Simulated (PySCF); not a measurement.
# C$_{3}$H$_{9}$NSSi (SMILES C/N=C\[SiH2]SC): what the fields show

```xyz
15

C    -2.5597    0.1961    0.3408
N    -2.3303   -1.0494   -0.3057
C    -1.2231   -1.3334   -0.8249
Si    0.3703   -0.3020   -0.9775
S     1.2022    0.0056    0.9792
C     2.8039    0.7306    0.5126
H    -3.4198    0.6713   -0.1336
H    -2.8267   -0.0105    1.3783
H    -1.6951    0.8740    0.3154
H    -1.1808   -2.3195   -1.2803
H     0.1731    1.0095   -1.5962
H     1.3393   -1.0757   -1.7506
H     3.3263    0.9551    1.4364
H     3.3728    0.0143   -0.0722
H     2.6430    1.6419   -0.0549
```

Geometry: GFN2-xTB.

All numbers below come from PBE0/pcSseg-1, SCF density, gas phase, non-relativistic in PySCF.

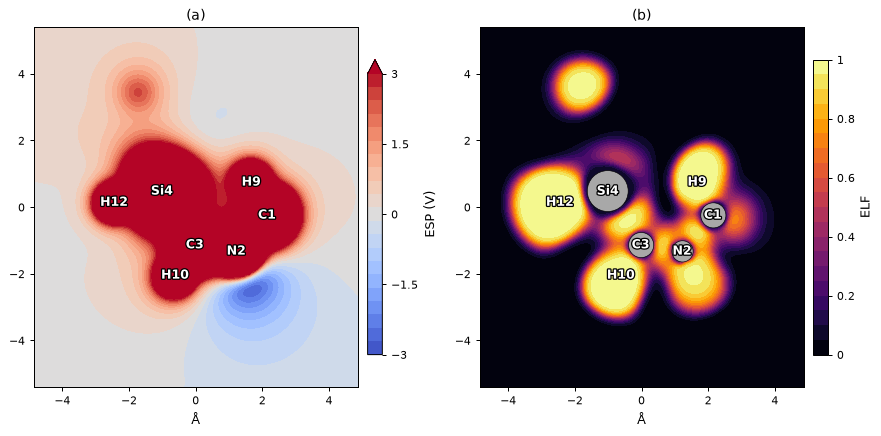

Figure 1. (a) electrostatic potential; (b) electron localisation function on the plane of atoms Si4, C3 and H10. Grey discs cover the atomic cores in the ELF map.

**What do the fields say about this system?**

- The section cuts through C, N, Si and H sites.
- C–N (1.26 Å): the ELF peaks at about 0.90 between the atoms (a short, multiple covalent bond).
- C–Si (1.90 Å): the ELF peaks at about 0.95 between the atoms, as expected for a covalent bond.
- C–H (1.10 Å): the ELF climbs to about 1 towards the hydrogen, as it does in any bond to H; a covalent bond by its length.
- C–N (1.42 Å): the ELF peaks at about 0.95 between the atoms (a covalent bond).
- Si–H (1.46 Å): the ELF climbs to about 1 towards the hydrogen.
- The ELF also peaks beside N2, away from the bonds: lone-pair regions.
- In this plane, outside the dense part of the molecule, the potential is most negative (−2.6 V) near N2.

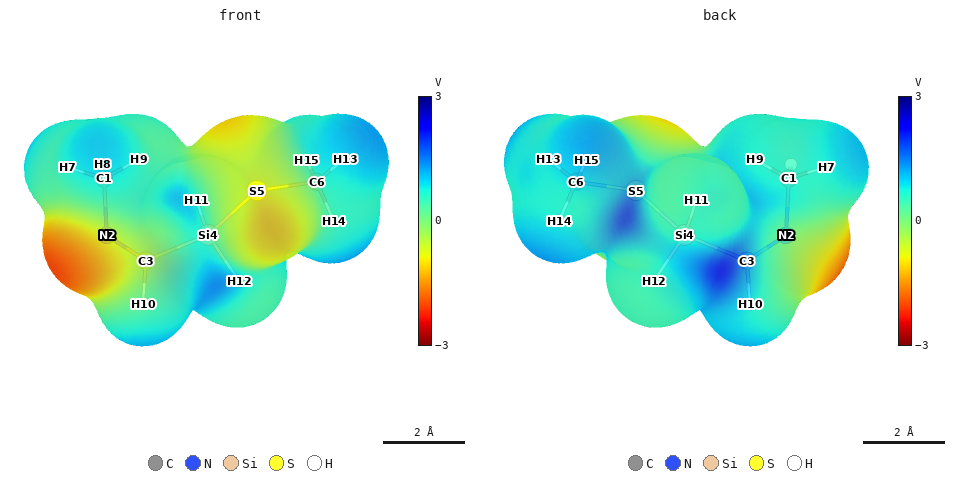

Figure 2. The molecular electrostatic potential painted on the density surface at 0.004 e/bohr³, seen from the front and from behind; red is negative and blue positive.

**Which sites attract a positive test charge, and which a negative one?**

A positive charge is drawn to the negative regions and a negative charge to the positive ones. The most negative region (about −2.0 V, or −46 kcal/mol for a unit charge) lies over N2, the most positive (about +2.1 V, or +48 kcal/mol for a unit charge) over Si4. N2 is a likely acceptor of a hydrogen bond.

Timing: the PBE0/pcSseg-1 NMR shielding run behind this (15 atoms in its input) needed 25 s (wall time) on one thread of Arm Neoverse V2, with a peak memory of 0.73 GiB. The host was shared with other jobs.
